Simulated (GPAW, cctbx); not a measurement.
# Convergence of structure factors with the k-point mesh: MnS

MnS in the cubic space group Fm3̄m, a = 5.041 Å. Three structure factors of the conventional cell, by PBE in GPAW, with meshes from 3 × 3 × 3 to 6 × 6 × 6 at a cutoff of 450 eV. The cell and the atoms were relaxed with PBE first.

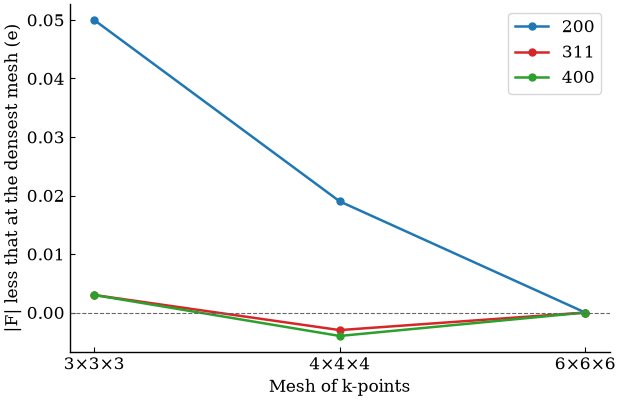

At 3 × 3 × 3 the worst of the three is off by 0.050 e from the last run. From 4 × 4 × 4 on, all three stay within 0.02 e of it. Bonding changes these structure factors by 0.64, 0.49 and 0.32 e.

Values given without a source come from calculations.

Measured cost of the runs behind these results (MnS), on shared hosts:

| program | run | level | atoms | k-mesh | cutoff | hardware | runs | wall time |
| --- | --- | --- | --- | --- | --- | --- | --- | --- |
| GPAW | SCF and density | PBE, spin-polarised | 2 | 6×6×6 | 450 eV | 4 MPI ranks of Arm Neoverse V2 | 1 | 6 s |
| cctbx | structure factors | – | – | – | – | 1 thread of Arm Neoverse V2 | 2 | 0.25 to 0.29 s each |
| GPAW | SCF and density | PBE, spin-polarised | 2 | 4×4×4 | 450 eV | 4 MPI ranks of Arm Neoverse V2 | 1 | 5.1 s |
| GPAW | SCF and density | PBE, spin-polarised | 2 | 3×3×3 | 450 eV | 4 MPI ranks of Arm Neoverse V2 | 1 | 5 s |

Each time is that of one step. Some steps read the files of earlier runs, which need not all be listed here.
